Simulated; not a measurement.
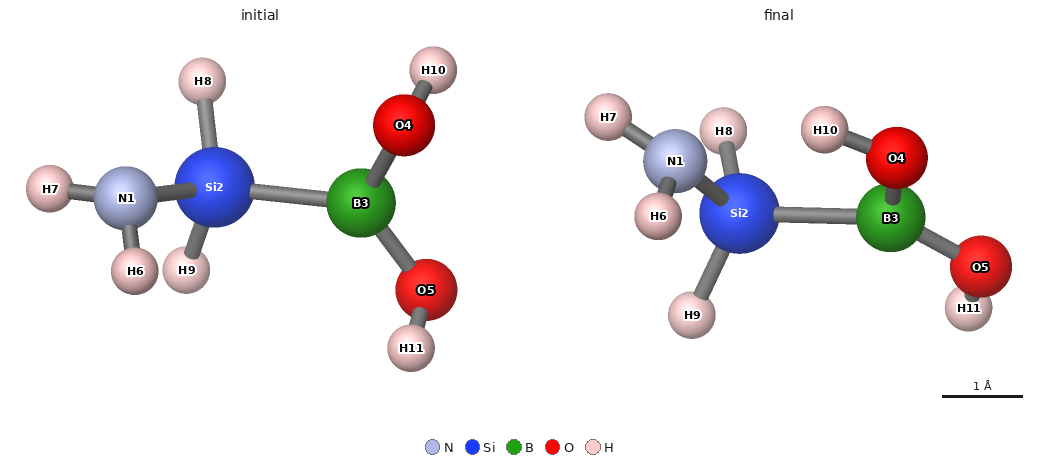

The structure of BSiNH₆O₂ (coarse preliminary run) before (left) and after (right) a relaxation, at one scale.

Style: ball-and-stick. Shown face on.

The start comes from a force field.

All numbers below come from RKS PBE-D4/def2-SVP.

Input file:
```yaml
crystal:
  periodic: [false, false, false]
  atoms:
    - {symbol: N, position_ang: [0.891700, -0.286400, 1.758100]}
    - {symbol: Si, position_ang: [-0.534100, 0.262800, 0.718000]}
    - {symbol: B, position_ang: [-0.067200, 0.106500, -1.164500]}
    - {symbol: O, position_ang: [1.171600, 0.876000, -1.676700]}
    - {symbol: O, position_ang: [-0.788900, -0.786000, -2.050700]}
    - {symbol: H, position_ang: [1.001600, -1.240800, 1.557200]}
    - {symbol: H, position_ang: [0.548100, -0.163300, 2.740800]}
    - {symbol: H, position_ang: [-0.833500, 1.682200, 1.006400]}
    - {symbol: H, position_ang: [-1.688500, -0.575600, 1.035400]}
    - {symbol: H, position_ang: [0.705900, 1.720900, -1.959500]}
    - {symbol: H, position_ang: [-0.341400, -1.653300, -1.943900]}
basis:
  gaussian: {orbitals: def2-SVP}
hamiltonian: {xc: pbe, dispersion: d4}
relax: {f_tol: 0.03, max_steps: 200}
```

Launched with:
```bash
dft run in.yaml --threads 4 --pin off --events-out ev --progress --plain --max-ram 10444MiB
```

Describe what moved and what it gained.

Answer. The energy falls by 47.3 kcal/mol in 19 accepted moves (21 points after the start). The largest force component goes from 3.8 to 0.017 eV/Å. The line search rejected the trial steps at points 18, 20 of the run, counted from 0. The atom that moves furthest after the best rigid fit is H10 (2.02 Å). By element the largest moves are H 2.02 Å, N 0.62 Å, O 0.55 Å, Si 0.35 Å, B 0.24 Å. Some distances before and after: B3–O4 1.546 → 1.364 Å, Si2–B3 1.946 → 2.051 Å, B3–O5 1.450 → 1.370 Å, N1–Si2 1.848 → 1.792 Å. Among the angles between lasting bonds that change: Si2–N1–H7 103.9° → 116.6°, N1–Si2–B3 109.6° → 97.7°, Si2–B3–O5 121.4° → 131.7°. Among other motions, groups turn about B3–O4 by about 90°, B3–O5 by about 85°, Si2–B3 by about 40°.

Timing: the run behind this (11 atoms in its input) took 22 s of wall time on 4 threads of Arm Neoverse V2. The host was shared with other jobs. The program was a development build.
